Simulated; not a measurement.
**AsBH4O: an energy map over angle O1–B2–As3 and dihedral O1–B2–As3–H6**

A grid of calculations on AsBH₄O, SMILES OB[AsH2], to see where the energy is lowest and how it rises around there.

Method: RKS SPW92 (LDA)/def2-TZVP; program: unnamed code.

### 1 Starting geometry

SMILES `OB[AsH2]`, 7 atoms, charge 0, spin multiplicity 1.

Atoms are counted from 1 here; the program's logs count them from 0.

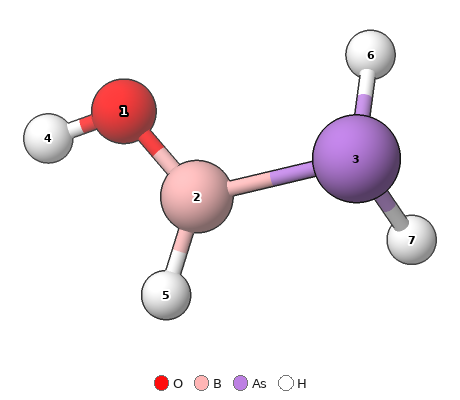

Start geometry, drawn with oxygen red, boron pink, arsenic purple, hydrogen white; atoms are numbered from 1 in the order of the file.

Coordinates:

```mol
AsBH4O
  3D, bonds by distance, orders not assigned

  7  6  0  0  0  0  0  0  0  0999 V2000
   -1.5015    0.1227   -0.3430 O   0  0
   -0.2327   -0.3545   -0.4228 B   0  0
    0.9756   -0.2455    1.2219 As  0  0
   -2.0169   -0.0514   -1.1525 H   0  0
    0.1613   -0.9382   -1.4242 H   0  0
    0.4628    1.1244    1.6926 H   0  0
    2.1515    0.3426    0.4280 H   0  0
  1  2  8  0
  1  4  8  0
  2  3  8  0
  2  5  8  0
  3  6  8  0
  3  7  8  0
M  END
```

This geometry comes from a loose relaxation at PBE in a small basis, which is not shown.

### 2 The minimum at this level

File input.yaml:

```yaml
crystal:
  periodic: [false, false, false]
  atoms:
    - { symbol: O, position_ang: [-1.5015, 0.122675, -0.342986] }
    - { symbol: B, position_ang: [-0.232735, -0.354537, -0.422836] }
    - { symbol: As, position_ang: [0.975585, -0.245492, 1.221897] }
    - { symbol: H, position_ang: [-2.016905, -0.051409, -1.152499] }
    - { symbol: H, position_ang: [0.161286, -0.938205, -1.424243] }
    - { symbol: H, position_ang: [0.462775, 1.124407, 1.692646] }
    - { symbol: H, position_ang: [2.151504, 0.342571, 0.428011] }
basis:
  gaussian: { orbitals: def2-TZVP }
hamiltonian:
  xc: lda
output:
  forces: true
relax:
  f_tol: 0.003
  max_steps: 120
```

Started as:

```
> dft run input.yaml --threads 1 --pin off --max-ram 2560MiB --backend cpu --events-out ev --progress --plain --runs-dir out
```

Log:

```text
Warning: RAYON_NUM_THREADS=1 ignored (pool sized by the plan → 1); use --threads N
The last accepted step is kept in <dir> (removed where the run ends without a failure and the disk answers)
Engine: dft, aarch64-unknown-linux-gnu
Functional definition: SPW92
  exchange = slater_x
  correlation = pw_c
869 factors; their error is unknown
mean field evaluation 1: about -63513.0701 eV, gradient 6.0e1 eV
mean field evaluation 2: about -63486.1742 eV, gradient 1.3e2 eV
mean field evaluation 4: about -63519.0910 eV, gradient 9.2e0 eV
mean field evaluation 8: about -63519.3312 eV, gradient 2.6e-1 eV
mean field evaluation 16: about -63519.3220 eV, gradient 3.1e-4 eV
mean field -63519.32202748 eV, -2334.2920295671 hartree, gradient 3.7e-5 eV, S^2 0.000000; 0 other end points of the search recorded, 0 dependent functions left out
the calculation of the forces begins
reference -63519.32206275 eV, -2334.2920308631 hartree; 25, 25 occupied and 109, 109 virtual orbitals, 869 factors
relax step   1: F+E_penalty+E_count = -63519.32202748 eV  Δ(F+E_penalty+E_count) = +0.000e0 eV  max|allowed force component| = 5.439e-1 eV/Å  Δτ_max = 0.0000 Å  (29 SCF iters, accepted)
these checks for a lower state are left out or cut short: starts, cluster_reference, orbital_swaps, neighbouring_geometries, increment
869 factors; their error is unknown
mean field -63519.33549002 eV, -2334.2925243061 hartree, gradient 2.2e-5 eV, S^2 0.000000; 0 other end points of the search recorded, 0 dependent functions left out
the calculation of the forces begins
reference -63519.33552513 eV, -2334.2925255964 hartree; 25, 25 occupied and 109, 109 virtual orbitals, 869 factors
relax step   2: F+E_penalty+E_count = -63519.33549002 eV  Δ(F+E_penalty+E_count) = -1.346e-2 eV  max|allowed force component| = 1.906e-1 eV/Å  Δτ_max = 0.0293 Å  (32 SCF iters, accepted)
these checks for a lower state are left out or cut short: starts, cluster_reference, orbital_swaps, neighbouring_geometries, increment
869 factors; their error is unknown
mean field evaluation 32: about -63519.3368 eV, gradient 2.2e-5 eV
mean field -63519.33680192 eV, -2334.2925725178 hartree, gradient 2.2e-5 eV, S^2 0.000000; 0 other end points of the search recorded, 0 dependent functions left out
the calculation of the forces begins
reference -63519.33683698 eV, -2334.2925738062 hartree; 25, 25 occupied and 109, 109 virtual orbitals, 869 factors
relax step   3: F+E_penalty+E_count = -63519.33680192 eV  Δ(F+E_penalty+E_count) = -1.312e-3 eV  max|allowed force component| = 9.787e-2 eV/Å  Δτ_max = 0.0162 Å  (32 SCF iters, accepted)
these checks for a lower state are left out or cut short: starts, cluster_reference, orbital_swaps, neighbouring_geometries, increment
869 factors; their error is unknown
mean field -63519.33759228 eV, -2334.2926015630 hartree, gradient 2.2e-5 eV, S^2 0.000000; 0 other end points of the search recorded, 0 dependent functions left out
the calculation of the forces begins
reference -63519.33762736 eV, -2334.2926028520 hartree; 25, 25 occupied and 109, 109 virtual orbitals, 869 factors
relax step   4: F+E_penalty+E_count = -63519.33759228 eV  Δ(F+E_penalty+E_count) = -7.904e-4 eV  max|allowed force component| = 4.372e-2 eV/Å  Δτ_max = 0.0090 Å  (31 SCF iters, accepted)
these checks for a lower state are left out or cut short: starts, cluster_reference, orbital_swaps, neighbouring_geometries, increment
869 factors; their error is unknown
mean field -63519.33775273 eV, -2334.2926074595 hartree, gradient 2.2e-5 eV, S^2 0.000000; 0 other end points of the search recorded, 0 dependent functions left out
the calculation of the forces begins
reference -63519.33778782 eV, -2334.2926087489 hartree; 25, 25 occupied and 109, 109 virtual orbitals, 869 factors
relax step   5: F+E_penalty+E_count = -63519.33775273 eV  Δ(F+E_penalty+E_count) = -1.605e-4 eV  max|allowed force component| = 3.213e-2 eV/Å  Δτ_max = 0.0040 Å  (32 SCF iters, accepted)
these checks for a lower state are left out or cut short: starts, cluster_reference, orbital_swaps, neighbouring_geometries, increment
869 factors; their error is unknown
mean field -63519.33786267 eV, -2334.2926114994 hartree, gradient 2.2e-5 eV, S^2 0.000000; 0 other end points of the search recorded, 0 dependent functions left out
the calculation of the forces begins
reference -63519.33789776 eV, -2334.2926127892 hartree; 25, 25 occupied and 109, 109 virtual orbitals, 869 factors
relax step   6: F+E_penalty+E_count = -63519.33786267 eV  Δ(F+E_penalty+E_count) = -1.099e-4 eV  max|allowed force component| = 2.105e-2 eV/Å  Δτ_max = 0.0109 Å  (31 SCF iters, accepted)
these checks for a lower state are left out or cut short: starts, cluster_reference, orbital_swaps, neighbouring_geometries, increment
869 factors; their error is unknown
mean field -63519.33764179 eV, -2334.2926033823 hartree, gradient 2.2e-5 eV, S^2 0.000000; 0 other end points of the search recorded, 0 dependent functions left out
the calculation of the forces begins
reference -63519.33767693 eV, -2334.2926046737 hartree; 25, 25 occupied and 109, 109 virtual orbitals, 869 factors
relax step   7: F+E_penalty+E_count = -63519.33764179 eV  Δ(F+E_penalty+E_count) = +2.209e-4 eV  max|allowed force component| = 6.465e-2 eV/Å  Δτ_max = 0.0254 Å  (31 SCF iters, rejected (line search))
these checks for a lower state are left out or cut short: starts, cluster_reference, orbital_swaps, neighbouring_geometries, increment
869 factors; their error is unknown
mean field evaluation 64: about -63519.3380 eV, gradient 2.3e-1 eV
mean field -63519.33801327 eV, -2334.2926170341 hartree, gradient 2.2e-5 eV, S^2 0.000000; 0 other end points of the search recorded, 0 dependent functions left out
the calculation of the forces begins
reference -63519.33804838 eV, -2334.2926183244 hartree; 25, 25 occupied and 109, 109 virtual orbitals, 869 factors
relax step   8: F+E_penalty+E_count = -63519.33801327 eV  Δ(F+E_penalty+E_count) = -1.506e-4 eV  max|allowed force component| = 3.027e-3 eV/Å  Δτ_max = 0.0127 Å  (31 SCF iters, accepted)
these checks for a lower state are left out or cut short: starts, cluster_reference, orbital_swaps, neighbouring_geometries, increment
869 factors; their error is unknown
mean field -63519.33801849 eV, -2334.2926172258 hartree, gradient 2.2e-5 eV, S^2 0.000000; 0 other end points of the search recorded, 0 dependent functions left out
the calculation of the forces begins
reference -63519.33805360 eV, -2334.2926185162 hartree; 25, 25 occupied and 109, 109 virtual orbitals, 869 factors
relax step   9: F+E_penalty+E_count = -63519.33801849 eV  Δ(F+E_penalty+E_count) = -5.218e-6 eV  max|allowed force component| = 3.645e-3 eV/Å  Δτ_max = 0.0032 Å  (32 SCF iters, accepted)
these checks for a lower state are left out or cut short: starts, cluster_reference, orbital_swaps, neighbouring_geometries, increment
869 factors; their error is unknown
mean field -63519.33801905 eV, -2334.2926172463 hartree, gradient 1.5e-5 eV, S^2 0.000000; 0 other end points of the search recorded, 0 dependent functions left out
the calculation of the forces begins
reference -63519.33805416 eV, -2334.2926185367 hartree; 25, 25 occupied and 109, 109 virtual orbitals, 869 factors
relax step  10: F+E_penalty+E_count = -63519.33801905 eV  Δ(F+E_penalty+E_count) = -5.566e-7 eV  max|allowed force component| = 3.572e-3 eV/Å  Δτ_max = 0.0006 Å  (22 SCF iters, accepted)
these checks for a lower state are left out or cut short: starts, cluster_reference, orbital_swaps, neighbouring_geometries, increment
869 factors; their error is unknown
mean field -63519.33801924 eV, -2334.2926172533 hartree, gradient 1.3e-5 eV, S^2 0.000000; 0 other end points of the search recorded, 0 dependent functions left out
the calculation of the forces begins
reference -63519.33805435 eV, -2334.2926185437 hartree; 25, 25 occupied and 109, 109 virtual orbitals, 869 factors
relax step  11: F+E_penalty+E_count = -63519.33801924 eV  Δ(F+E_penalty+E_count) = -1.916e-7 eV  max|allowed force component| = 9.892e-5 eV/Å  Δτ_max = 0.0001 Å  (19 SCF iters, accepted)
869 factors; their error is unknown
mean field evaluation 96: about -63519.3471 eV, gradient 3.7e-2 eV
mean field -63519.33801924 eV, -2334.2926172533 hartree, gradient 2.9e-5 eV, S^2 0.000000; 1 other end points of the search recorded, 0 dependent functions left out
the calculation of the forces begins
reference -63519.33805435 eV, -2334.2926185437 hartree; 25, 25 occupied and 109, 109 virtual orbitals, 869 factors
Total energy: -63519.33805435 eV, -2334.2926185437 hartree
Atom 0 at    -1.490416     0.100381    -0.332286 Å, force     0.000062     0.000024     0.000059 eV/Å
Atom 1 at    -0.222586    -0.343166    -0.416491 Å, force     0.000030    -0.000045    -0.000027 eV/Å
Atom 2 at     0.950686    -0.241491     1.212740 Å, force    -0.000036     0.000099    -0.000055 eV/Å
Atom 3 at    -2.018291    -0.060606    -1.135763 Å, force    -0.000029    -0.000021    -0.000047 eV/Å
Atom 4 at     0.176340    -0.895395    -1.418893 Å, force    -0.000021     0.000024     0.000041 eV/Å
Atom 5 at     0.463176     1.133338     1.657169 Å, force     0.000003    -0.000050     0.000025 eV/Å
Atom 6 at     2.141100     0.306948     0.433514 Å, force    -0.000009    -0.000031     0.000003 eV/Å
Dipole moment:    -0.226806     0.015984    -0.370097 e Å
```

It took 27 s on 1 thread of Arm Neoverse V2, shared host; peak memory 0.21 GiB.

Relaxation path:

| step | energy from step 1 (eV) | largest force component (eV/Å) |
| --- | --- | --- |
| 1 | 0.0000 | 0.5439 |
| 2 | -0.0135 | 0.1906 |
| 3 | -0.0148 | 0.0979 |
| 4 | -0.0156 | 0.0437 |
| 5 | -0.0157 | 0.0321 |
| 6 | -0.0158 | 0.0210 |
| 7 | -0.0156 | 0.0647 |
| 8 | -0.0160 | 0.0030 |
| 9 | -0.0160 | 0.0036 |
| 10 | -0.0160 | 0.0036 |
| 11 | -0.0160 | 0.0001 |

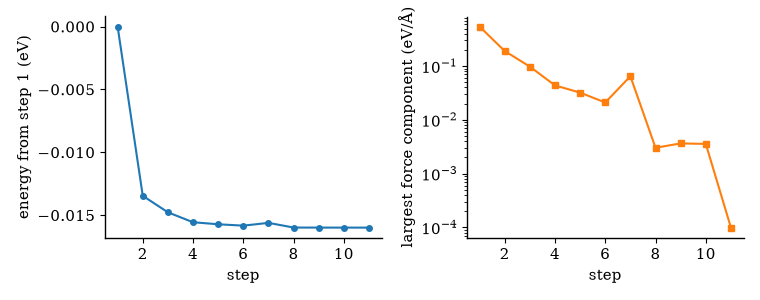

Energy and force, step by step.

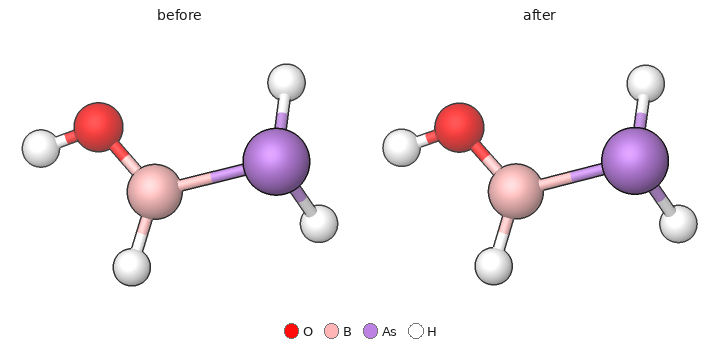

Before and after, at one scale.

Close pairs (by a distance rule), those that changed most:

| bond | before (Å) | after (Å) | change (Å) |
| --- | --- | --- | --- |
| B2–As3 | 2.044 | 2.010 | -0.033 |
| B2–H5 | 1.224 | 1.212 | -0.012 |
| O1–B2 | 1.358 | 1.346 | -0.012 |
| As3–H6 | 1.537 | 1.525 | -0.012 |
| As3–H7 | 1.536 | 1.525 | -0.011 |
| O1–H4 | 0.975 | 0.975 | -0.001 |

### 3 Setting up the map

First coordinate, angle O1–B2–As3: 15 values from 83.8 to 153.8 °. Second coordinate, dihedral O1–B2–As3–H6: 15 values from −180 to 156 °, periodic.

Nothing else is relaxed (all other coordinates rigid). Energies count from the relaxed molecule at the same level. Points are written as (first, second).

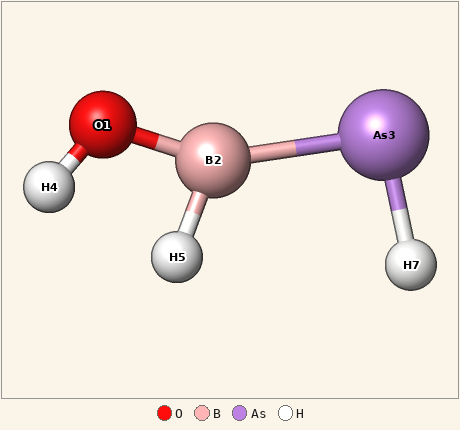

The geometry at (153.8°, −84°).

Of the runs on the grid, 3 are shown in the steps below; the others differ only in the two coordinates.

### 4 The run at (153.8°, −84°)

File input.yaml:

```yaml
crystal:
  periodic: [false, false, false]
  atoms:
    - { symbol: O, position_ang: [-1.375386, -0.164122, -1.087469] }
    - { symbol: B, position_ang: [-0.222586, -0.343166, -0.416491] }
    - { symbol: As, position_ang: [0.950686, -0.241491, 1.21274] }
    - { symbol: H, position_ang: [-1.366996, -0.531804, -1.990177] }
    - { symbol: H, position_ang: [0.17634, -0.895395, -1.418893] }
    - { symbol: H, position_ang: [1.370674, 1.208763, 0.998937] }
    - { symbol: H, position_ang: [2.162274, -0.818176, 0.488481] }
basis:
  gaussian: { orbitals: def2-TZVP }
hamiltonian:
  xc: lda
output:
  forces: true
```

Started as:

```
> dft run input.yaml --threads 1 --pin off --max-ram 2560MiB --backend cpu --events-out ev --progress --plain --runs-dir out
```

Log, shortened:

```text
Warning: RAYON_NUM_THREADS=1 ignored (pool sized by the plan → 1); use --threads N
[...]
Functional definition: SPW92
[...]
869 factors; their error is unknown
[...]
mean field -63517.79334323 eV, -2334.2358514571 hartree, gradient 2.2e-5 eV, S^2 0.000000; 0 other end points of the search recorded, 0 dependent functions left out
[...]
reference -63517.79337776 eV, -2334.2358527258 hartree; 25, 25 occupied and 109, 109 virtual orbitals, 869 factors
Total energy: -63517.79337776 eV, -2334.2358527258 hartree
Atom 0 at    -1.375386    -0.164122    -1.087469 Å, force    -3.104099     1.906695     1.624030 eV/Å
Atom 1 at    -0.222586    -0.343166    -0.416491 Å, force     0.988999    -1.477471    -3.395407 eV/Å
Atom 2 at     0.950686    -0.241491     1.212740 Å, force    -0.602638     0.206597     0.663317 eV/Å
Atom 3 at    -1.366996    -0.531804    -1.990177 Å, force     0.032481     0.193833     0.571540 eV/Å
Atom 4 at     0.176340    -0.895395    -1.418893 Å, force     2.845875    -0.987131     0.765185 eV/Å
Atom 5 at     1.370674     1.208763     0.998937 Å, force    -0.043221     0.013079    -0.022478 eV/Å
Atom 6 at     2.162274    -0.818176     0.488481 Å, force    -0.117398     0.144397    -0.206187 eV/Å
Dipole moment:     0.023622    -0.027104    -0.280321 e Å
```

It took 1.9 s on 1 thread of Arm Neoverse V2, shared host; peak memory 0.13 GiB.

On the map this point reads 35.6 kcal/mol.

### 5 The run at (113.8°, −132°)

File input.yaml:

```yaml
crystal:
  periodic: [false, false, false]
  atoms:
    - { symbol: O, position_ang: [-1.468057, 0.126977, -0.219044] }
    - { symbol: B, position_ang: [-0.222586, -0.343166, -0.416491] }
    - { symbol: As, position_ang: [0.950686, -0.241491, 1.21274] }
    - { symbol: H, position_ang: [-2.062391, 0.000316, -0.981189] }
    - { symbol: H, position_ang: [0.17634, -0.895395, -1.418893] }
    - { symbol: H, position_ang: [2.14124, 0.385669, 0.49539] }
    - { symbol: H, position_ang: [1.458864, -1.669684, 1.048173] }
basis:
  gaussian: { orbitals: def2-TZVP }
hamiltonian:
  xc: lda
output:
  forces: true
```

Started as:

```
> dft run input.yaml --threads 1 --pin off --max-ram 2560MiB --backend cpu --events-out ev --progress --plain --runs-dir out
```

Log, shortened:

```text
Warning: RAYON_NUM_THREADS=1 ignored (pool sized by the plan → 1); use --threads N
[...]
Functional definition: SPW92
[...]
869 factors; their error is unknown
[...]
mean field -63519.13340732 eV, -2334.2850979042 hartree, gradient 5.0e-5 eV, S^2 0.000000; 0 other end points of the search recorded, 0 dependent functions left out
[...]
reference -63519.13344326 eV, -2334.2850992248 hartree; 25, 25 occupied and 109, 109 virtual orbitals, 869 factors
Total energy: -63519.13344326 eV, -2334.2850992248 hartree
Atom 0 at    -1.468057     0.126977    -0.219044 Å, force     0.200003    -0.130124    -0.285598 eV/Å
Atom 1 at    -0.222586    -0.343166    -0.416491 Å, force    -0.000958    -0.257887     0.074398 eV/Å
Atom 2 at     0.950686    -0.241491     1.212740 Å, force    -0.018439     0.357136     0.866917 eV/Å
Atom 3 at    -2.062391     0.000316    -0.981189 Å, force    -0.065011     0.051100    -0.090273 eV/Å
Atom 4 at     0.176340    -0.895395    -1.418893 Å, force    -0.350102     0.167067    -0.175590 eV/Å
Atom 5 at     2.141240     0.385669     0.495390 Å, force     0.089180    -0.151551    -0.178891 eV/Å
Atom 6 at     1.458864    -1.669684     1.048173 Å, force     0.145327    -0.035741    -0.210963 eV/Å
Dipole moment:    -0.264610    -0.070666    -0.461781 e Å
```

It took 2 s on 1 thread of Arm Neoverse V2, shared host; peak memory 0.13 GiB.

On the map this point reads 4.7 kcal/mol.

### 6 Point (118.8°, −36°)

File input.yaml:

```yaml
crystal:
  periodic: [false, false, false]
  atoms:
    - { symbol: O, position_ang: [-1.490261, 0.100632, -0.331282] }
    - { symbol: B, position_ang: [-0.222586, -0.343166, -0.416491] }
    - { symbol: As, position_ang: [0.950686, -0.241491, 1.21274] }
    - { symbol: H, position_ang: [-2.018741, -0.060054, -1.13442] }
    - { symbol: H, position_ang: [0.17634, -0.895395, -1.418893] }
    - { symbol: H, position_ang: [0.37826, 1.077028, 1.721833] }
    - { symbol: H, position_ang: [2.099068, 0.417992, 0.456853] }
basis:
  gaussian: { orbitals: def2-TZVP }
hamiltonian:
  xc: lda
output:
  forces: true
```

Started as:

```
> dft run input.yaml --threads 1 --pin off --max-ram 2560MiB --backend cpu --events-out ev --progress --plain --runs-dir out
```

Log, shortened:

```text
Warning: RAYON_NUM_THREADS=1 ignored (pool sized by the plan → 1); use --threads N
[...]
Functional definition: SPW92
[...]
869 factors; their error is unknown
[...]
mean field -63519.33679926 eV, -2334.2925724200 hartree, gradient 3.9e-5 eV, S^2 0.000000; 0 other end points of the search recorded, 0 dependent functions left out
[...]
reference -63519.33683436 eV, -2334.2925737099 hartree; 25, 25 occupied and 109, 109 virtual orbitals, 869 factors
Total energy: -63519.33683436 eV, -2334.2925737099 hartree
Atom 0 at    -1.490261     0.100632    -0.331282 Å, force    -0.000294    -0.011841    -0.003726 eV/Å
Atom 1 at    -0.222586    -0.343166    -0.416491 Å, force    -0.005541     0.010049     0.013829 eV/Å
Atom 2 at     0.950686    -0.241491     1.212740 Å, force    -0.003547    -0.008177     0.013164 eV/Å
Atom 3 at    -2.018741    -0.060054    -1.134420 Å, force    -0.005173    -0.003399    -0.005313 eV/Å
Atom 4 at     0.176340    -0.895395    -1.418893 Å, force     0.006209     0.012811    -0.003851 eV/Å
Atom 5 at     0.378260     1.077028     1.721833 Å, force     0.004626     0.008081    -0.005459 eV/Å
Atom 6 at     2.099068     0.417992     0.456853 Å, force     0.003720    -0.007525    -0.008644 eV/Å
Dipole moment:    -0.231808     0.017185    -0.368715 e Å
```

Wall time 2 s (1 thread of Arm Neoverse V2, shared host); peak memory 0.13 GiB.

On the map this point reads 0.028 kcal/mol.

(Part 1 of 2 ends here.)
